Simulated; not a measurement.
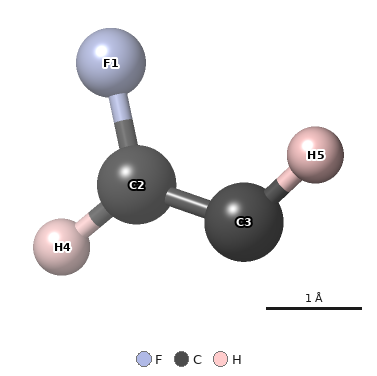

Figure 1. The starting structure (ball-and-stick view, seen at a tilt; atoms are numbered from 1 in the order of the input). Bond lengths as drawn: C–C 1.32 Å, C–F 1.33 Å and C–H 1.08 Å.

Geometry relaxation, with input and output: C$_{2}$H$_{2}$F

- system: C$_{2}$H$_{2}$F, multiplicity 2
- method: PBE0/def2-SVP, UKS

Figures and captions count atoms from 1; the log counts them from 0 in places.

## Input file
```yaml
crystal:
  periodic: [false, false, false]
  atoms:
    - {symbol: F, position_ang: [0.590290, -2.058840, 1.419150]}
    - {symbol: C, position_ang: [0.552520, -1.156780, 0.448730]}
    - {symbol: C, position_ang: [-0.245360, -0.108770, 0.511630]}
    - {symbol: H, position_ang: [1.230340, -1.380110, -0.366320]}
    - {symbol: H, position_ang: [-0.901340, 0.058430, 1.356220]}
basis:
  gaussian:
    orbitals: def2-SVP
magnetization:
  spin_polarized: true
  initial_magnetization: 1
relax: {}
hamiltonian:
  xc: {name: PBE0}
```

Machine: 1 thread of Arm Neoverse V1, 24 GiB of memory available, shared host.

Command:
```bash
dft run molecule.yaml --threads 1 --pin off --max-ram 3480MiB --events-out events.jsonl --progress --plain --runs-dir runs
```

## The program's output
```
The last accepted step is kept in runs//last_step.txt (removed where the run ends without a failure and the disk answers)
Functional definition: PBE0
  name "PBE0"
  parameter a = 0.25
  parameter kappa = 0.804
  parameter beta = 0.06672455060314922
  exchange = (1 - a)*pbe_x(kappa = kappa, mu = beta*pi^2/3) + a*exact_x
  correlation = pbe_c(beta = beta)
581 factors; integrals over basis functions are off by at most 2.8e-4 eV
mean field evaluation 1: about -4809.2680 eV, gradient 1.8e1 eV
mean field evaluation 2: about -4809.9526 eV, gradient 1.4e1 eV
mean field evaluation 4: about -4810.9821 eV, gradient 1.5e0 eV
mean field evaluation 8: about -4811.0251 eV, gradient 9.9e-2 eV
mean field evaluation 16: about -4811.0255 eV, gradient 3.4e-5 eV
mean field -4811.02545250 eV, -176.8019243493 hartree, gradient 3.4e-5 eV, S^2 0.767555; 0 other end points of the search recorded, 0 dependent functions left out
the calculation of the forces begins
reference -4811.02546745 eV, -176.8019248985 hartree; 12, 11 occupied and 40, 41 virtual orbitals, 581 factors
relax step   1: F+E_penalty+E_count = -4811.02545250 eV  Δ(F+E_penalty+E_count) = +0.000e0 eV  max|allowed force component| = 7.755e-1 eV/Å  Δτ_max = 0.0000 Å  (29 SCF iters, accepted)
these checks for a lower state are left out or cut short: starts, cluster_reference, orbital_swaps, neighbouring_geometries, increment
581 factors; integrals over basis functions are off by at most 2.7e-4 eV
mean field -4811.09524288 eV, -176.8044890982 hartree, gradient 1.5e-5 eV, S^2 0.767093; 0 other end points of the search recorded, 0 dependent functions left out
the calculation of the forces begins
reference -4811.09525796 eV, -176.8044896527 hartree; 12, 11 occupied and 40, 41 virtual orbitals, 581 factors
relax step   2: F+E_penalty+E_count = -4811.09524288 eV  Δ(F+E_penalty+E_count) = -6.979e-2 eV  max|allowed force component| = 5.765e-1 eV/Å  Δτ_max = 0.0653 Å  (36 SCF iters, accepted)
these checks for a lower state are left out or cut short: starts, cluster_reference, orbital_swaps, neighbouring_geometries, increment
581 factors; integrals over basis functions are off by at most 2.6e-4 eV
mean field evaluation 32: about -4811.1507 eV, gradient 2.7e-5 eV
mean field -4811.15069704 eV, -176.8065270011 hartree, gradient 2.7e-5 eV, S^2 0.765503; 0 other end points of the search recorded, 0 dependent functions left out
the calculation of the forces begins
reference -4811.15071225 eV, -176.8065275602 hartree; 12, 11 occupied and 40, 41 virtual orbitals, 581 factors
relax step   3: F+E_penalty+E_count = -4811.15069704 eV  Δ(F+E_penalty+E_count) = -5.545e-2 eV  max|allowed force component| = 4.407e-1 eV/Å  Δτ_max = 0.1302 Å  (34 SCF iters, accepted)
these checks for a lower state are left out or cut short: starts, cluster_reference, orbital_swaps, neighbouring_geometries, increment
581 factors; integrals over basis functions are off by at most 2.9e-4 eV
mean field -4811.12805462 eV, -176.8056949075 hartree, gradient 1.5e-5 eV, S^2 0.765606; 0 other end points of the search recorded, 0 dependent functions left out
the calculation of the forces begins
reference -4811.12806970 eV, -176.8056954618 hartree; 12, 11 occupied and 40, 41 virtual orbitals, 581 factors
relax step   4: F+E_penalty+E_count = -4811.12805462 eV  Δ(F+E_penalty+E_count) = +2.264e-2 eV  max|allowed force component| = 1.151e0 eV/Å  Δτ_max = 0.0321 Å  (37 SCF iters, rejected (line search))
these checks for a lower state are left out or cut short: starts, cluster_reference, orbital_swaps, neighbouring_geometries, increment
581 factors; integrals over basis functions are off by at most 2.6e-4 eV
mean field -4811.15885686 eV, -176.8068268690 hartree, gradient 2.7e-5 eV, S^2 0.765104; 0 other end points of the search recorded, 0 dependent functions left out
the calculation of the forces begins
reference -4811.15887201 eV, -176.8068274259 hartree; 12, 11 occupied and 40, 41 virtual orbitals, 581 factors
relax step   5: F+E_penalty+E_count = -4811.15885686 eV  Δ(F+E_penalty+E_count) = -8.160e-3 eV  max|allowed force component| = 6.649e-2 eV/Å  Δτ_max = 0.0156 Å  (38 SCF iters, accepted)
these checks for a lower state are left out or cut short: starts, cluster_reference, orbital_swaps, neighbouring_geometries, increment
581 factors; integrals over basis functions are off by at most 2.6e-4 eV
mean field -4811.16030402 eV, -176.8068800511 hartree, gradient 1.4e-5 eV, S^2 0.764858; 0 other end points of the search recorded, 0 dependent functions left out
the calculation of the forces begins
reference -4811.16031914 eV, -176.8068806068 hartree; 12, 11 occupied and 40, 41 virtual orbitals, 581 factors
relax step   6: F+E_penalty+E_count = -4811.16030402 eV  Δ(F+E_penalty+E_count) = -1.447e-3 eV  max|allowed force component| = 3.473e-2 eV/Å  Δτ_max = 0.0181 Å  (39 SCF iters, accepted)
these checks for a lower state are left out or cut short: starts, cluster_reference, orbital_swaps, neighbouring_geometries, increment
581 factors; integrals over basis functions are off by at most 2.7e-4 eV
mean field -4811.16043219 eV, -176.8068847613 hartree, gradient 2.0e-5 eV, S^2 0.764764; 0 other end points of the search recorded, 0 dependent functions left out
the calculation of the forces begins
reference -4811.16044731 eV, -176.8068853168 hartree; 12, 11 occupied and 40, 41 virtual orbitals, 581 factors
relax step   7: F+E_penalty+E_count = -4811.16043219 eV  Δ(F+E_penalty+E_count) = -1.282e-4 eV  max|allowed force component| = 3.147e-2 eV/Å  Δτ_max = 0.0080 Å  (30 SCF iters, accepted)
these checks for a lower state are left out or cut short: starts, cluster_reference, orbital_swaps, neighbouring_geometries, increment
581 factors; integrals over basis functions are off by at most 2.7e-4 eV
mean field -4811.16046554 eV, -176.8068859871 hartree, gradient 6.8e-5 eV, S^2 0.764743; 0 other end points of the search recorded, 0 dependent functions left out
the calculation of the forces begins
reference -4811.16048066 eV, -176.8068865425 hartree; 12, 11 occupied and 40, 41 virtual orbitals, 581 factors
relax step   8: F+E_penalty+E_count = -4811.16046554 eV  Δ(F+E_penalty+E_count) = -3.335e-5 eV  max|allowed force component| = 1.936e-3 eV/Å  Δτ_max = 0.0013 Å  (25 SCF iters, accepted)
581 factors; integrals over basis functions are off by at most 2.7e-4 eV
mean field evaluation 64: about -4811.1348 eV, gradient 1.1e-1 eV
```

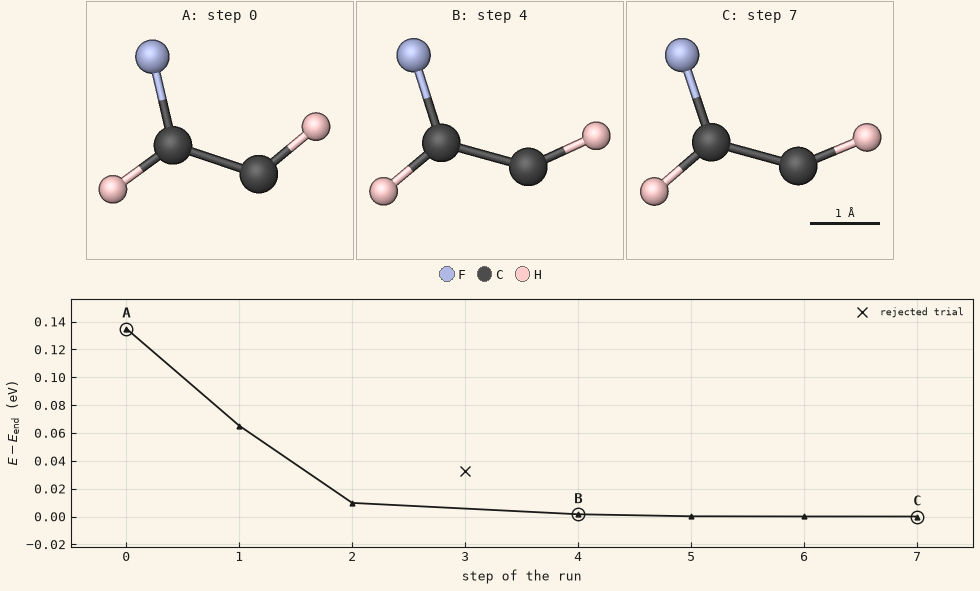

Figure 2. Frames of the relaxation (ball-and-stick view, seen at a tilt) above the curves, on which the letters mark them (the first geometry is step 0 here and step 1 in the log).

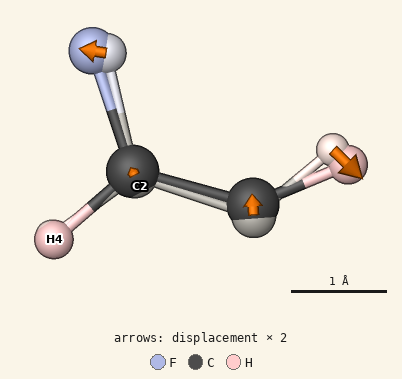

Figure 3. Start (faint) and end (solid) with the displacements as orange arrows, magnified 2 times (ball-and-stick view, seen at a tilt). The two geometries are laid on each other by the best rigid fit. The energy falls by 0.135 eV in 7 geometry steps. The largest force component goes from 0.78 to 0.0019 eV/Å. The line search rejected the trial step at point 3 (counted from 0) and went back. H5 moves most after the best rigid fit: 0.23 Å. By element the largest moves are H 0.23 Å, F 0.15 Å, C 0.12 Å. Among the contacts that change: F1–C2 1.325 → 1.338 Å, C2–H4 1.083 → 1.096 Å, C2–C3 1.319 → 1.312 Å. Among the angles that change: C2–C3–H5 121.8° → 142.2°, F1–C2–C3 121.5° → 123.8°. (Atoms are counted from 1 in the order of the input.)

```
mean field -4811.16046554 eV, -176.8068859871 hartree, gradient 6.8e-5 eV, S^2 0.764743; 1 other end points of the search recorded, 0 dependent functions left out
the calculation of the forces begins
reference -4811.16048066 eV, -176.8068865425 hartree; 12, 11 occupied and 40, 41 virtual orbitals, 581 factors
Total energy: -4811.16048066 eV, -176.8068865425 hartree
Atom 0 at     0.689552    -2.170142     1.389533 Å, force     0.000235    -0.000629     0.000380 eV/Å
Atom 1 at     0.563063    -1.197704     0.478826 Å, force     0.001692    -0.000763    -0.001936 eV/Å
Atom 2 at    -0.254573    -0.179512     0.606936 Å, force    -0.001555     0.001538     0.000664 eV/Å
Atom 3 at     1.219686    -1.348222    -0.385900 Å, force    -0.000483    -0.000213     0.001087 eV/Å
Atom 4 at    -0.991278     0.249509     1.280014 Å, force     0.000111     0.000067    -0.000196 eV/Å
Dipole moment:    -0.028496     0.127737    -0.100885 e Å
```

## Trajectory as extended XYZ (Å, eV, eV/Å), 8 frames, from step=1 to step=8
```
5
Properties=species:S:1:pos:R:3:forces:R:3 step=1 energy=-4811.02545
F     0.5903   -2.0588    1.4191    0.0167  -0.3045   0.3213
C     0.5525   -1.1568    0.4487    0.0016   0.5090  -0.5836
C    -0.2454   -0.1088    0.5116    0.2051  -0.7755   0.5615
H     1.2303   -1.3801   -0.3663    0.2979  -0.1300  -0.3217
H    -0.9013    0.0584    1.3562   -0.5212   0.7010   0.0225
5
Properties=species:S:1:pos:R:3:forces:R:3 step=2 energy=-4811.09524
F     0.6120   -2.0844    1.4140    0.0561  -0.1994   0.1391
C     0.5596   -1.1677    0.4500   -0.0668   0.3990  -0.3499
C    -0.2473   -0.1262    0.5345    0.0348  -0.5531   0.5765
H     1.2389   -1.3807   -0.3791    0.0555  -0.0164  -0.0689
H    -0.9368    0.1129    1.3500   -0.0796   0.3699  -0.2968
5
Properties=species:S:1:pos:R:3:forces:R:3 step=3 energy=-4811.15070
F     0.6686   -2.1495    1.3990    0.0352   0.0777  -0.1430
C     0.5667   -1.1905    0.4651   -0.0752   0.0096   0.1032
C    -0.2513   -0.1669    0.5873   -0.2872   0.0484   0.3991
H     1.2334   -1.3631   -0.3908   -0.0740   0.0327   0.0813
H    -0.9910    0.2239    1.3088    0.4013  -0.1685  -0.4407
5
Properties=species:S:1:pos:R:3:forces:R:3 step=4 energy=-4811.12806 accepted=F
F     0.6821   -2.1614    1.3917   -0.0450  -0.0288   0.0991
C     0.5550   -1.1915    0.4834    0.2768   0.2357  -0.6885
C    -0.2653   -0.1656    0.6082    1.1506  -0.9223  -0.7696
H     1.2318   -1.3573   -0.3942   -0.5164   0.1911   0.5904
H    -0.9772    0.2298    1.2804   -0.8659   0.5242   0.7686
5
Properties=species:S:1:pos:R:3:forces:R:3 step=5 energy=-4811.15886
F     0.6753   -2.1546    1.3943    0.0297  -0.0276  -0.0140
C     0.5640   -1.1918    0.4710   -0.0191   0.0123   0.0114
C    -0.2536   -0.1716    0.5965   -0.0070  -0.0270   0.0429
H     1.2269   -1.3571   -0.3873   -0.0358   0.0283   0.0263
H    -0.9860    0.2291    1.2949    0.0322   0.0141  -0.0665
5
Properties=species:S:1:pos:R:3:forces:R:3 step=6 energy=-4811.16030
F     0.6859   -2.1661    1.3912   -0.0032   0.0138  -0.0202
C     0.5622   -1.1963    0.4762    0.0151  -0.0024   0.0123
C    -0.2547   -0.1767    0.6034    0.0187  -0.0347   0.0027
H     1.2221   -1.3504   -0.3858   -0.0189   0.0066   0.0086
H    -0.9891    0.2435    1.2844   -0.0117   0.0168  -0.0034
5
Properties=species:S:1:pos:R:3:forces:R:3 step=7 energy=-4811.16043
F     0.6890   -2.1699    1.3902    0.0118  -0.0168   0.0006
C     0.5635   -1.1984    0.4790   -0.0168   0.0315  -0.0098
C    -0.2543   -0.1801    0.6072    0.0045  -0.0012  -0.0055
H     1.2195   -1.3472   -0.3868   -0.0004  -0.0115   0.0140
H    -0.9912    0.2496    1.2797    0.0009  -0.0020   0.0008
5
Properties=species:S:1:pos:R:3:forces:R:3 step=8 energy=-4811.16047
F     0.6896   -2.1701    1.3895    0.0002  -0.0006   0.0004
C     0.5631   -1.1977    0.4788    0.0017  -0.0008  -0.0019
C    -0.2546   -0.1795    0.6069   -0.0016   0.0015   0.0007
H     1.2197   -1.3482   -0.3859   -0.0005  -0.0002   0.0011
H    -0.9913    0.2495    1.2800    0.0001   0.0001  -0.0002
```

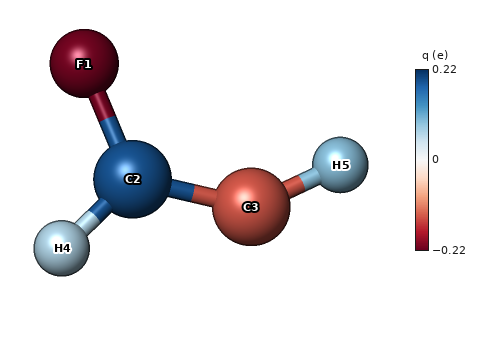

Figure 4. Mulliken charges, as the colour of each atom (ball-and-stick view, seen at a tilt; atoms are numbered from 1 in the order of the input). By element: F −0.21, C −0.14 to +0.19 and H +0.07 to +0.09 e.

## Results in brief

| quantity | value |
| --- | --- |
| outcome | converged |
| total energy | −176.806887 hartree |
| basis functions | 52 |
| largest force | 0.003 eV/Å |
| ⟨S²⟩ | 0.765 |
| SCF solution under orbital rotations | stable |
| dipole moment | 0.79 D |
| wall time | 15 s |
| peak memory | 0.11 GiB |
